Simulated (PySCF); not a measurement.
# CH₈N₄Si₃: runs on many settings

Aim: see how CH₈N₄Si₃ (`N#C[SiH]1N[SiH2]N[SiH2]N1`) answers to the choice of functional, basis, grid and SCF options, and what happens with inputs that are wrong on purpose.

Computed with PySCF 2.14.0, with density-fitted response routines of our own, on a single molecule in the gas phase. Atoms count from 0, in the outputs and in this text.

## 1. The starting structure

16 atoms, charge 0, multiplicity 1; geometry from: GFN2-xTB.

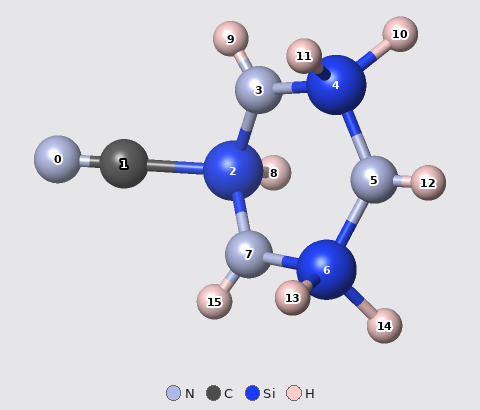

The starting geometry (nitrogen light blue, carbon dark grey, silicon blue, hydrogen pink), atoms numbered; sticks join atoms by distance.

## 2. Ultraviolet spectrum: B3LYP/pcseg-1

The job: settings as JSON, then the geometry in Å.

```
{"job": {"kind": "uv", "xc": "B3LYP", "basis": "pcseg-1", "nstates": 3, "ntriplets": 0, "tda": false, "grid": 3}, "charge": 0, "multiplicity": 1}
N      0.678832    -3.429319     2.280118
C      0.530336    -2.661637     1.443663
Si     0.291709    -1.454381     0.033985
N     -1.267824    -0.752824     0.227776
Si    -1.756250     0.824092    -0.289949
N     -0.324631     1.600945    -0.865084
Si     1.307845     1.427963    -0.327263
N      1.457291    -0.203549     0.229156
H      0.441440    -2.197338    -1.226970
H     -2.000364    -1.343299     0.581823
H     -2.677090     0.744758    -1.431116
H     -2.362711     1.508723     0.859636
H     -0.493668     2.422802    -1.419279
H      1.644024     2.311939     0.797195
H      2.164229     1.672492    -1.495117
H      2.359232    -0.462425     0.590015
```

Method: TDDFT B3LYP/pcseg-1, vertical, gas phase, core orbitals frozen in the response.

The run is started by

```
$ OMP_NUM_THREADS=1 python probes_run.py task.json out
```

The driver reads the jobs from task.json and runs them one after another.

Output:

```text
coarse grid: 15168 points
cycle   1  E = -1130.3627405760  dE =  9.718e-01  |g| = 7.864e-01  |ddm| = 4.429e+00
cycle   2  E = -1130.1306449144  dE =  2.321e-01  |g| = 1.279e+00  |ddm| = 1.854e+00
cycle   3  E = -1130.4826485559  dE = -3.520e-01  |g| = 2.479e-01  |ddm| = 1.234e+00
cycle   4  E = -1130.4940332794  dE = -1.138e-02  |g| = 9.753e-02  |ddm| = 2.105e-01
cycle   5  E = -1130.4961549947  dE = -2.122e-03  |g| = 1.452e-02  |ddm| = 9.790e-02
cycle   6  E = -1130.4962150605  dE = -6.007e-05  |g| = 2.432e-03  |ddm| = 2.023e-02
cycle   7  E = -1130.4962167875  dE = -1.727e-06  |g| = 4.417e-04  |ddm| = 3.579e-03
final grid: 205736 points
cycle   8  E = -1130.5372014062  dE = -1.206e-05  |g| = 5.010e-03  |ddm| = 1.747e-02
cycle   9  E = -1130.5371942171  dE =  7.189e-06  |g| = 7.694e-03  |ddm| = 1.352e-02
cycle  10  E = -1130.5372072199  dE = -1.300e-05  |g| = 4.432e-04  |ddm| = 7.754e-03
cycle  11  E = -1130.5372072737  dE = -5.374e-08  |g| = 9.123e-05  |ddm| = 6.214e-04
cycle  12  E = -1130.5372072742  dE = -5.180e-10  |g| = 8.266e-05  |ddm| = 1.264e-04
cycle  13  E = -1130.5372072756  dE = -1.444e-09  |g| = 2.413e-05  |ddm| = 6.785e-05
cycle  14  E = -1130.5372072757  dE = -1.137e-10  |g| = 5.701e-06  |ddm| = 1.984e-05
converged SCF energy = -1130.5372072757

Static polarisability (au): isotropic 90.718, principal 78.073 87.978 106.102

Singlet excitations
state   eV       nm        f      main configurations
  1   5.8555    211.7   0.01404   H-1->L 0.97
  2   5.8883    210.6   0.00069   H->L 0.80, H-2->L 0.16
  3   6.2123    199.6   0.00104   H-2->L 0.71, H->L 0.18, H-1->L+1 0.10
```

It took 24 s on 1 thread of Arm Neoverse V2, shared host; peak memory 0.73 GiB.

The orbitals next to the gap, with their largest atomic shares:

```csv
orbital,eV,atoms
HOMO−3,-9.46,"N0 46 %, C1 35 %, H8 6 %"
HOMO−2,-7.82,"N5 29 %, N7 26 %, N3 24 %"
HOMO−1,-7.52,"N3 38 %, N7 36 %, H14 4 %"
HOMO,-7.43,"N5 39 %, H11 9 %, H13 9 %"
LUMO,-0.71,"Si2 30 %, N0 25 %, C1 20 %"
LUMO+1,-0.29,"N0 23 %, C1 22 %, Si2 17 %"
LUMO+2,-0.02,"Si6 25 %, Si4 25 %, Si2 10 %"
```

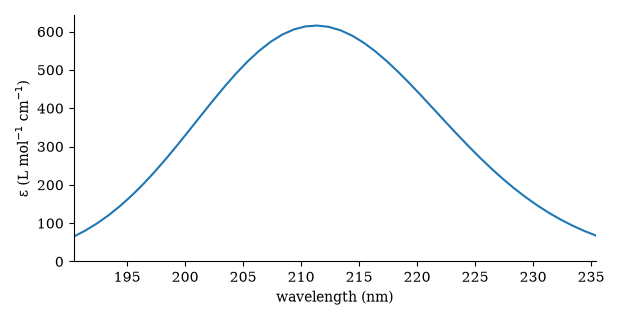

Absorption spectrum: each of the 3 states is a Gaussian band of 0.4 eV half-width at 1/e. Beyond the last state computed it falls off for lack of states.

Further results of this job:

```csv
property,computed
dipole moment (D),4.02
polarisability (Å³),13.44
HOMO–LUMO gap (eV),6.72
−ε(HOMO) (eV),7.43
```

## 3. Indirect couplings: LC-wPBE/6-31G*

Same as in step 2 but for these lines:

```diff
@@ -1,2 +1,2 @@
-{"job": {"kind": "uv", "xc": "B3LYP", "basis": "pcseg-1", "nstates": 3, "ntriplets": 0, "tda": false, "grid": 3}, "charge": 0, "multiplicity": 1}
+{"job": {"kind": "j", "xc": "LC-wPBE", "basis": "6-31G*", "grid": 0, "scf": {"max_cycle": 74}}, "charge": 0, "multiplicity": 1}
 N      0.678832    -3.429319     2.280118
```

Level: LC-wPBE/6-31G* indirect spin-spin coupling, non-relativistic, gas phase.

Output:

```text
final grid: 15168 points
cycle   1  E = -1130.0120421890  dE =  1.147e+00  |g| = 7.264e-01  |ddm| = 3.879e+00
cycle   2  E = -1130.0236344419  dE = -1.159e-02  |g| = 7.640e-01  |ddm| = 1.034e+00
cycle   3  E = -1130.1427183412  dE = -1.191e-01  |g| = 1.198e-01  |ddm| = 5.116e-01
cycle   4  E = -1130.1453609482  dE = -2.643e-03  |g| = 6.718e-02  |ddm| = 1.183e-01
cycle   5  E = -1130.1463464386  dE = -9.855e-04  |g| = 6.261e-03  |ddm| = 5.909e-02
cycle   6  E = -1130.1463613383  dE = -1.490e-05  |g| = 1.243e-03  |ddm| = 1.233e-02
cycle   7  E = -1130.1463620611  dE = -7.228e-07  |g| = 3.544e-04  |ddm| = 2.808e-03
cycle   8  E = -1130.1463621207  dE = -5.960e-08  |g| = 7.870e-05  |ddm| = 7.947e-04
cycle   9  E = -1130.1463621250  dE = -4.357e-09  |g| = 3.410e-05  |ddm| = 2.205e-04
cycle  10  E = -1130.1463621255  dE = -4.775e-10  |g| = 1.511e-05  |ddm| = 4.898e-05
converged SCF energy = -1130.1463621255

Indirect spin-spin couplings (Hz)
  i      j    bonds     total        FC       PSO       DSO        SD
  0 N    1 C    1    -15.431   -11.679     1.747    -0.003    -5.496
  0 N    2 Si   2     -0.297    -1.345     0.625    -0.028     0.451
  0 N    3 N    3      0.172     0.203    -0.008    -0.007    -0.016
  0 N    7 N    3      0.172     0.202    -0.007    -0.007    -0.016
  0 N    8 H    3     -0.997    -0.916    -0.206     0.127    -0.003
  1 C    2 Si   1    -80.340   -80.258     0.784    -0.159    -0.707
  1 C    3 N    2     -2.171    -2.169     0.025    -0.020    -0.006
  1 C    4 Si   3     -2.070    -2.063    -0.010     0.027    -0.023
  1 C    6 Si   3     -2.138    -2.131    -0.010     0.027    -0.024
  1 C    7 N    2     -2.175    -2.173     0.024    -0.019    -0.007
  1 C    8 H    2     21.459    21.589    -0.132     0.002         -
  1 C    9 H    3      1.130     0.979    -0.110     0.262         -
  1 C   10 H    4      0.644     0.779     0.056    -0.190         -
  1 C   11 H    4     -0.230    -0.169     0.020    -0.080         -
  1 C   12 H    5     -0.182    -0.023     0.131    -0.290         -
  1 C   13 H    4     -0.208    -0.144     0.022    -0.085         -
  1 C   14 H    4      0.591     0.725     0.055    -0.189         -
  1 C   15 H    3      1.157     1.007    -0.110     0.261         -
  2 Si   3 N    1     26.118    27.810    -2.031     0.064     0.276
  2 Si   4 Si   2      1.338     1.380     0.099    -0.003    -0.138
  2 Si   5 N    3      0.879     0.866    -0.002     0.012     0.003
  2 Si   6 Si   2      1.347     1.391     0.096    -0.003    -0.137
  2 Si   7 N    1     26.037    27.731    -2.035     0.064     0.277
  2 Si   8 H    1   -228.680  -228.830     1.172    -0.481    -0.541
  2 Si   9 H    2      0.940     0.161     0.664     0.181    -0.066
  2 Si  10 H    3     -0.535    -0.649    -0.037     0.152    -0.001
  2 Si  11 H    3     -1.825    -1.979    -0.040     0.204    -0.009
  2 Si  12 H    4      0.292     0.125    -0.127     0.280     0.014
  2 Si  13 H    3     -2.140    -2.292    -0.046     0.209    -0.011
  2 Si  14 H    3     -0.312    -0.424    -0.033     0.144     0.001
  2 Si  15 H    2      0.950     0.174     0.661     0.182    -0.068
  3 N    4 Si   1     20.917    22.211    -1.685     0.058     0.333
  3 N    5 N    2      1.593     1.644    -0.059     0.006     0.003
  3 N    6 Si   3      0.116     0.134    -0.015     0.003    -0.006
  3 N    7 N    2      1.833     1.861    -0.036     0.005     0.002
  3 N    8 H    2     -5.902    -6.024     0.051     0.066     0.005
  3 N    9 H    1    -72.123   -68.306    -2.929    -0.545    -0.343
  3 N   10 H    2     -2.452    -2.540     0.022     0.062     0.003
  3 N   11 H    2     -5.617    -5.698     0.035     0.037     0.009
  3 N   12 H    3     -2.573    -2.686    -0.085     0.200    -0.002
  3 N   15 H    3     -1.801    -1.902    -0.079     0.186    -0.006
  4 Si   5 N    1     20.342    21.755    -1.793     0.057     0.324
  4 Si   6 Si   2     -0.613    -0.544     0.049    -0.011    -0.107
  4 Si   7 N    3      0.145     0.163    -0.016     0.003    -0.005
  4 Si   8 H    3      0.632     0.460     0.038     0.121     0.012
  4 Si   9 H    2      0.711     0.135     0.511     0.199    -0.133
  4 Si  10 H    1   -187.025  -187.358     1.160    -0.398    -0.429
  4 Si  11 H    1   -191.585  -191.916     1.175    -0.400    -0.445
  4 Si  12 H    2      1.194     0.542     0.576     0.193    -0.117
  4 Si  13 H    3      0.684     0.532     0.027     0.116     0.009
  4 Si  14 H    3     -4.130    -4.275    -0.069     0.253    -0.040
  4 Si  15 H    4      0.369     0.145    -0.101     0.311     0.013
  5 N    6 Si   1     20.342    21.766    -1.803     0.057     0.323
  5 N    7 N    2      1.607     1.658    -0.060     0.006     0.003
  5 N    9 H    3     -3.122    -3.241    -0.081     0.204    -0.004
  5 N   10 H    2     -4.239    -4.330     0.041     0.035     0.015
  5 N   11 H    2     -2.692    -2.790     0.019     0.078    -0.000
  5 N   12 H    1    -70.633   -66.695    -3.060    -0.534    -0.345
  5 N   13 H    2     -2.625    -2.722     0.019     0.078     0.000
  5 N   14 H    2     -4.411    -4.503     0.041     0.035     0.015
  5 N   15 H    3     -3.120    -3.240    -0.081     0.204    -0.004
  6 Si   7 N    1     20.761    22.056    -1.687     0.058     0.334
  6 Si   8 H    3      0.652     0.482     0.042     0.115     0.013
  6 Si   9 H    4      0.379     0.155    -0.103     0.313     0.013
  6 Si  10 H    3     -4.233    -4.377    -0.070     0.254    -0.041
  6 Si  11 H    3      0.689     0.537     0.029     0.113     0.009
  6 Si  12 H    2      1.159     0.509     0.575     0.193    -0.118
  6 Si  13 H    1   -191.132  -191.463     1.173    -0.399    -0.442
  6 Si  14 H    1   -187.437  -187.771     1.161    -0.398    -0.429
  6 Si  15 H    2      0.686     0.106     0.512     0.199    -0.131
  7 N    8 H    2     -5.791    -5.913     0.051     0.067     0.005
  7 N    9 H    3     -1.832    -1.934    -0.079     0.187    -0.006
  7 N   12 H    3     -2.641    -2.755    -0.085     0.201    -0.002
  7 N   13 H    2     -5.580    -5.660     0.036     0.034     0.010
  7 N   14 H    2     -2.414    -2.501     0.021     0.062     0.003
  7 N   15 H    1    -72.288   -68.477    -2.922    -0.545    -0.344
  8 H    9 H    3     -1.624    -0.884     0.421    -1.161         -
  8 H   12 H    5     -0.470     0.010     0.531    -1.011         -
  8 H   15 H    3     -1.618    -0.870     0.427    -1.176         -
  9 H   10 H    3     -0.658    -0.238     0.164    -0.584         -
  9 H   11 H    3     -0.615    -0.367     0.069    -0.317         -
  9 H   12 H    4      0.821     1.954     1.193    -2.326         -
  9 H   13 H    5     -0.667    -0.001     0.610    -1.277         -
  9 H   14 H    5     -0.911    -0.006     0.729    -1.634         -
  9 H   15 H    4      0.490     1.497     1.109    -2.116         -
 10 H   11 H    2     26.101    27.889     0.143    -1.931         -
 10 H   12 H    3      1.242     1.259    -0.123     0.107         -
 10 H   13 H    4     -0.461     0.490     0.435    -1.386         -
 10 H   14 H    4     -0.395     0.162     0.318    -0.874         -
 10 H   15 H    5     -0.922    -0.006     0.732    -1.647         -
 11 H   12 H    3     -1.693    -1.012     0.349    -1.030         -
 11 H   13 H    4      0.373     0.368    -0.064     0.069         -
 11 H   14 H    4     -0.470     0.487     0.437    -1.394         -
 11 H   15 H    5     -0.649    -0.004     0.599    -1.244         -
 12 H   13 H    3     -1.672    -1.003     0.338    -1.007         -
 12 H   14 H    3      1.078     1.112    -0.108     0.074         -
 12 H   15 H    4      0.846     1.983     1.197    -2.333         -
 13 H   14 H    2     26.198    27.987     0.144    -1.933         -
 13 H   15 H    3     -0.471    -0.255     0.047    -0.263         -
 14 H   15 H    3     -0.799    -0.356     0.184    -0.628         -
```

It took 54 s on 1 thread of Arm Neoverse V2, shared host; peak memory 0.83 GiB.

The run ended normally, but its values are not to be used for the molecule: grid level 0 is too coarse.

## 4. Shielding tensors: PBE0/pcSseg-1

Same as in step 3 but for these lines:

```diff
@@ -1,2 +1,2 @@
-{"job": {"kind": "j", "xc": "LC-wPBE", "basis": "6-31G*", "grid": 0, "scf": {"max_cycle": 74}}, "charge": 0, "multiplicity": 1}
+{"job": {"kind": "nmr", "xc": "PBE0", "basis": "pcSseg-1", "pop": true, "scf": {"conv": 0.001, "max_cycle": 66}}, "charge": 0, "multiplicity": 1}
 N      0.678832    -3.429319     2.280118
```

Method: GIAO PBE0/pcSseg-1 NMR shielding, non-relativistic, gas phase.

Output:

```text
final grid: 133936 points
cycle   1  E = -1129.7139865408  dE =  9.734e-01  |g| = 7.527e-01  |ddm| = 3.907e+00
cycle   2  E = -1129.5516824113  dE =  1.623e-01  |g| = 1.142e+00  |ddm| = 1.390e+00
cycle   3  E = -1129.8222851934  dE = -2.706e-01  |g| = 2.286e-01  |ddm| = 9.012e-01
cycle   4  E = -1129.8319936885  dE = -9.708e-03  |g| = 8.088e-02  |ddm| = 1.554e-01
cycle   5  E = -1129.8334106646  dE = -1.417e-03  |g| = 1.364e-02  |ddm| = 6.887e-02
cycle   6  E = -1129.8334530042  dE = -4.234e-05  |g| = 1.944e-03  |ddm| = 1.415e-02
converged SCF energy = -1129.8334530042

GIAO shielding tensors (ppm)
atom      isotropic    diamagn.    paramagn.     s11        s22        s33       span
  0 N      -84.290     337.884    -422.174   -284.292   -266.932    298.355    582.647
  1 C       60.221     262.757    -202.536    -55.872    -52.671    289.206    345.078
  2 Si     404.428     880.097    -475.669    361.811    408.488    442.984     81.172
  3 N      243.667     326.864     -83.197    208.403    238.646    283.952     75.549
  4 Si     382.736     880.179    -497.442    358.702    373.670    415.837     57.135
  5 N      253.202     324.867     -71.666    218.583    238.952    302.070     83.486
  6 Si     382.665     880.160    -497.495    358.759    373.317    415.919     57.160
  7 N      243.926     326.831     -82.905    208.528    239.279    283.970     75.442
  8 H       26.090      28.268      -2.178     23.242     23.471     31.557      8.315
  9 H       31.709      31.412       0.297     23.300     27.935     43.893     20.594
 10 H       26.231      28.617      -2.386     22.645     23.884     32.163      9.517
 11 H       26.068      29.115      -3.048     22.602     23.834     31.767      9.165
 12 H       32.168      30.307       1.861     23.809     27.602     45.092     21.283
 13 H       26.077      29.073      -2.996     22.598     23.835     31.798      9.200
 14 H       26.216      28.607      -2.391     22.632     23.874     32.141      9.510
 15 H       31.678      31.410       0.269     23.286     27.900     43.849     20.564
```

Wall time 24 s (1 thread of Arm Neoverse V2, shared host); peak memory 1 GiB.

The run ended normally, but its values are not to be used for the molecule: the SCF threshold of 0.001 Eh is far too loose.

## 5. Shielding tensors: X3LYP/SBKJC-VDZ

Same as in step 4 but for these lines:

```diff
@@ -1,2 +1,2 @@
-{"job": {"kind": "nmr", "xc": "PBE0", "basis": "pcSseg-1", "pop": true, "scf": {"conv": 0.001, "max_cycle": 66}}, "charge": 0, "multiplicity": 1}
+{"job": {"kind": "nmr", "xc": "X3LYP", "basis": "SBKJC-VDZ", "pop": false, "scf": {"diis": false, "max_cycle": 89}}, "charge": 0, "multiplicity": 1}
 N      0.678832    -3.429319     2.280118
```

Level: GIAO X3LYP/SBKJC-VDZ NMR shielding, non-relativistic, gas phase.

Output:

```text
final grid: 133936 points
cycle   1  E = -60.6419209854  dE = -3.363e+00  |g| = 1.746e+00  |ddm| = 6.151e+00
cycle   2  E = -59.9988111575  dE =  6.431e-01  |g| = 2.437e+00  |ddm| = 4.255e+00
cycle   3  E = -56.7380648468  dE =  3.261e+00  |g| = 4.011e+00  |ddm| = 9.288e+00
cycle   4  E = -50.0094556341  dE =  6.729e+00  |g| = 5.499e+00  |ddm| = 1.285e+01
cycle   5  E = -14.0909050076  dE =  3.592e+01  |g| = 7.784e+00  |ddm| = 4.949e+01
cycle   6  E = -2.5234358685  dE =  1.157e+01  |g| = 6.185e+00  |ddm| = 5.165e+01
cycle   7  E = 69.9451927198  dE =  7.247e+01  |g| = 1.007e+01  |ddm| = 8.474e+01
cycle   8  E = 2.8040856103  dE = -6.714e+01  |g| = 6.417e+00  |ddm| = 8.864e+01
cycle   9  E = 63.9290117091  dE =  6.112e+01  |g| = 9.686e+00  |ddm| = 7.928e+01
cycle  10  E = 5.5356234193  dE = -5.839e+01  |g| = 6.596e+00  |ddm| = 7.989e+01
[... 69 cycles left out ...]
cycle  80  E = 29.8228246555  dE = -2.231e+01  |g| = 7.683e+00  |ddm| = 8.124e+01
cycle  81  E = 52.1334465860  dE =  2.231e+01  |g| = 7.889e+00  |ddm| = 8.124e+01
cycle  82  E = 29.8228246555  dE = -2.231e+01  |g| = 7.683e+00  |ddm| = 8.124e+01
cycle  83  E = 52.1334465860  dE =  2.231e+01  |g| = 7.889e+00  |ddm| = 8.124e+01
cycle  84  E = 29.8228246555  dE = -2.231e+01  |g| = 7.683e+00  |ddm| = 8.124e+01
cycle  85  E = 52.1334465860  dE =  2.231e+01  |g| = 7.889e+00  |ddm| = 8.124e+01
cycle  86  E = 29.8228246555  dE = -2.231e+01  |g| = 7.683e+00  |ddm| = 8.124e+01
cycle  87  E = 52.1334465860  dE =  2.231e+01  |g| = 7.889e+00  |ddm| = 8.124e+01
cycle  88  E = 29.8228246555  dE = -2.231e+01  |g| = 7.683e+00  |ddm| = 8.124e+01
cycle  89  E = 52.1334465860  dE =  2.231e+01  |g| = 7.889e+00  |ddm| = 8.124e+01
SCF not converged, last energy = 52.1334465860
```

Run time: 27 s. Hardware: 1 thread of Arm Neoverse V2, shared host; peak memory 0.62 GiB.

Why it failed: The SCF swings between two densities 22.31 Eh apart: plain iteration without DIIS overshoots. The remedy is to turn DIIS on. Numbers printed on the way are no properties of the molecule.

(Continued in part 2 of 2.)
